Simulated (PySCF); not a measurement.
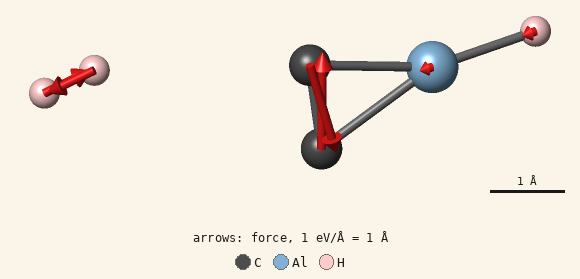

Starting geometry of C₂H₃Al with the computed forces as red arrows. A ball-and-stick model, seen at a tilt.

Computed with PySCF, RKS PBE0-D4/def2-TZVP, density fitting. 

> Is this structure relaxed? If not, where do the atoms go?

It isn't relaxed: the largest force vector, on C atoms, is 1.44 eV/Å. The final displacements have little in common with the starting forces (cosine between the two patterns 0.18). Over 16 geometry steps the energy falls by 3.51 kJ/mol. An H atom moves most after the best rigid fit: 0.26 Å. By element the largest moves are H 0.26 Å, C 0.16 Å, Al 0.02 Å. Among the contacts that change: H–H 0.769 → 0.747 Å, C–C 1.288 → 1.267 Å, Al–C 1.899 → 1.880 Å, Al–H 1.581 → 1.566 Å.

Limits of the set-up: the start holds two separate molecules, 3.0 Å apart at their closest, whose relative position is a soft coordinate.

The PBE0-D4/def2-TZVP run behind this (6 atoms in its input) took 2 min of wall time on 2 threads of Arm Neoverse V1. The host was shared, so the time is rough.
